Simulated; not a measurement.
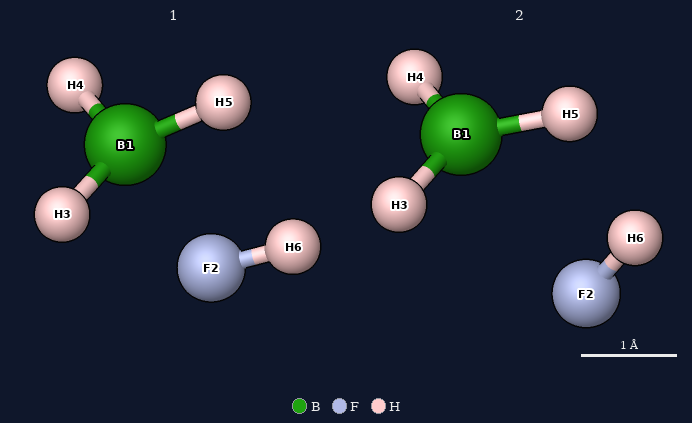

Two geometries of BH₄F, drawn at one scale. One is the start of a relaxation, the other its converged end. The picture is a ball-and-stick view, seen from a free direction.

All numbers below come from an electronic-structure code, RKS PBE0-D4/def2-SVP. (no spin polarisation; force threshold 0.03 eV/Å; at most 50 steps)

Q: Which of the two is the end point?

A: Structure 1 is the relaxed one. The run was meant to prepare an end point of a later path (reaction) calculation, from a guessed geometry; whether the relaxed structure still is that end point isn't judged here. The largest move after the best rigid fit is that of F2, 0.45 Å. By element the largest moves are F 0.45 Å, B 0.18 Å, H 0.17 Å. Some distances before and after: B1–F2 2.512 → 1.897 Å, B1–H5 1.201 → 1.218 Å, F2–H6 0.925 → 0.929 Å. Among the angles between lasting bonds that change: H3–B1–H4 121.6° → 119.5°. After 6 accepted moves (7 points after the start) the energy has fallen by 14.3 kJ/mol. The largest force component goes from 0.33 to 0.0092 eV/Å. The line search rejected the trial step at point 3 of the run, counted from 0.

Cost: the PBE0-D4/def2-SVP relaxation behind this (6 atoms in its input) needed 6.7 s (wall time) on one thread of AMD EPYC 7R43 (Zen 3), with a peak memory of 0.11 GiB. The command was `dft run input.yaml --threads 1 --pin off --max-ram 2048MiB --backend cpu --events-out ev --progress --plain --runs-dir out`. The host was shared, so the time is rough. The program was a development build.
